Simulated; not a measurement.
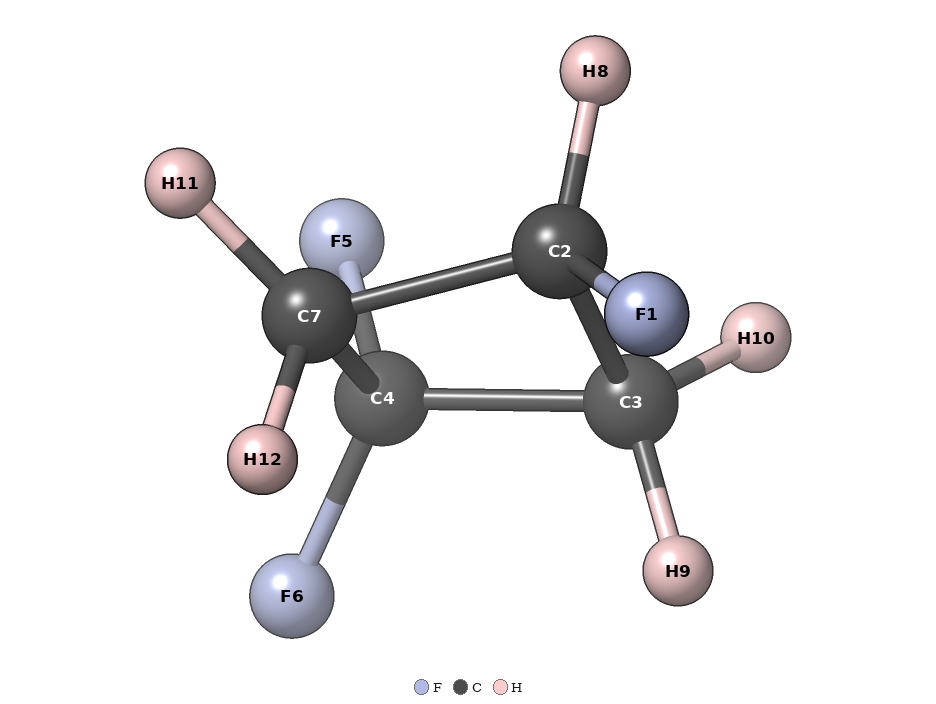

Depth is shown by fading: the farther an atom, the more it takes the colour of the background. Computed geometry: PBE0-D4/def2-TZVP optimisation.

### How is the 4-membered ring C2–C3–C4–C7 puckered?

It is puckered (butterfly). The Cremer–Pople amplitude Q is 0.22 Å.

### Give the torsion angles round the ring, beginning with the bond from its second to its third atom.

−17°, 17°, −16°, 16°.

The PBE0-D4/def2-TZVP relaxation behind this (12 atoms in its input) took 36 s on 4 threads of Intel Xeon Platinum 8259CL. The host was shared with other jobs. The program was a development build.
